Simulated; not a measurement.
Input file:

```
crystal:
  periodic: [false, false, false]
  atoms:
    - {symbol: N, position_ang: [0.384095, -1.556978, -1.054450]}
    - {symbol: C, position_ang: [0.194038, -0.472869, -0.312104]}
    - {symbol: N, position_ang: [-0.960415, -0.029884, 0.153471]}
    - {symbol: C, position_ang: [-0.464045, 0.911928, 1.209684]}
    - {symbol: B, position_ang: [0.561541, 0.947807, 0.039622]}
    - {symbol: H, position_ang: [-0.399385, -2.145750, -1.287811]}
    - {symbol: H, position_ang: [1.244230, -1.682288, -1.553561]}
    - {symbol: H, position_ang: [-1.129440, 1.758376, 1.374910]}
    - {symbol: H, position_ang: [-0.232890, 0.394346, 2.136596]}
    - {symbol: H, position_ang: [0.885471, 1.824009, -0.703357]}
basis:
  gaussian: {orbitals: def2-TZVPP}
hamiltonian: {xc: pbe0, dispersion: d4}
output: {orbitals: {seedname: orbitals}}
```

Launched as:

```sh
dft run in.yaml --threads 2 --pin off --events-out ev --progress --plain --max-ram 4352MiB
```

Geometry: PBE0-D4/def2-TZVP.

The calculation used an electronic-structure code, RKS PBE0-D4/def2-TZVPP.

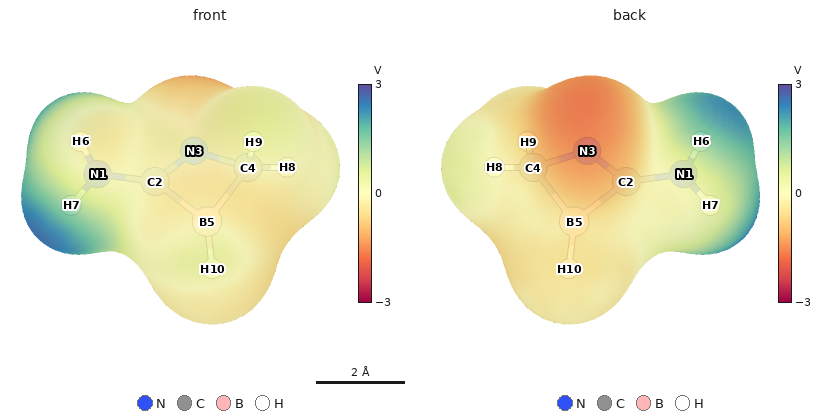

C$_{2}$H$_{5}$BN$_{2}$. The molecular electrostatic potential painted on the density surface at 0.002 e/bohr³, seen from the front and from behind; red is negative and blue positive.

> Which sites attract a positive test charge, and which a negative one?

A positive charge is drawn to the negative regions and a negative charge to the positive ones. The most negative region (about −1.7 V) lies over N3, the most positive (about +2.5 V) over H7. N3 is a likely acceptor of a hydrogen bond.

Timing: the PBE0-D4/def2-TZVPP single point behind this (10 atoms in its input) took 3.7 s of wall time on 2 threads of Arm Neoverse V1. The host was shared with other jobs. The program was a development build.
